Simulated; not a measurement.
System: Ag₃SF, space group Pm-3m (No. 221) (cell built by us, not taken from a database).

The given structure:
```
CELL_PARAMETERS angstrom
4.51540 0.00000 0.00000
0.00000 4.51540 0.00000
0.00000 0.00000 4.51540
ATOMIC_POSITIONS crystal
S 0.00000 0.00000 0.00000
F 0.50000 0.50000 0.50000
Ag 0.50000 0.50000 0.00000
Ag 0.50000 0.00000 0.50000
Ag 0.00000 0.50000 0.50000
```

Computed with an electronic-structure code: elastic stress-strain coefficients at zero temperature from small strains of the given cell, Voigt order xx yy zz yz xz xy, Cartesian axes of the cell vectors; plane waves with PAW datasets, Γ-centred k mesh. Level: PBE with D3(BJ), no spin polarisation.

- wave cutoff: 420 eV
- k mesh: 8×8×8
- occupations: Fermi–Dirac
- smearing width: 0.15 eV
- ions: relaxed
- strain amplitude: 0.005

Describe the result: the stiffness matrix in Voigt order.

Its least eigenvalue is negative (−13.5 GPa), so the crystal is mechanically unstable; C44 is negative.

Stiffness matrix C (GPa), Voigt order:
|  | xx | yy | zz | yz | xz | xy |
| --- | --- | --- | --- | --- | --- | --- |
| xx | 99.4 | 47.4 | 47.4 | 0.0 | 0.0 | 0.0 |
| yy | 47.4 | 99.4 | 47.4 | 0.0 | 0.0 | 0.0 |
| zz | 47.4 | 47.4 | 99.4 | 0.0 | 0.0 | 0.0 |
| yz | 0.0 | 0.0 | 0.0 | −13.5 | 0.0 | 0.0 |
| xz | 0.0 | 0.0 | 0.0 | 0.0 | −13.5 | 0.0 |
| xy | 0.0 | 0.0 | 0.0 | 0.0 | 0.0 | −13.5 |

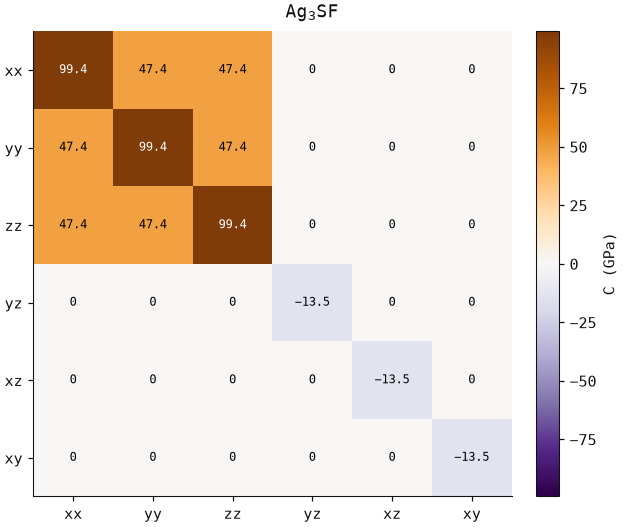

Keep in mind: cell is a saddle point at the zone centre; metal sensitive to the k mesh; no spin polarisation, a magnetic state may lie lower.

Time and hardware: the PBE+D3(BJ) elastic-constant run behind this (5 atoms in its input) took 51 s of wall time on 2 threads of Arm Neoverse V1, with a peak memory of 0.62 GiB. Launch command: `dft run input.yaml --threads 2 --pin off --max-ram 5120MiB --backend cpu --events-out ev --progress --plain --runs-dir out`. The host was shared with other jobs. The program was a development build.
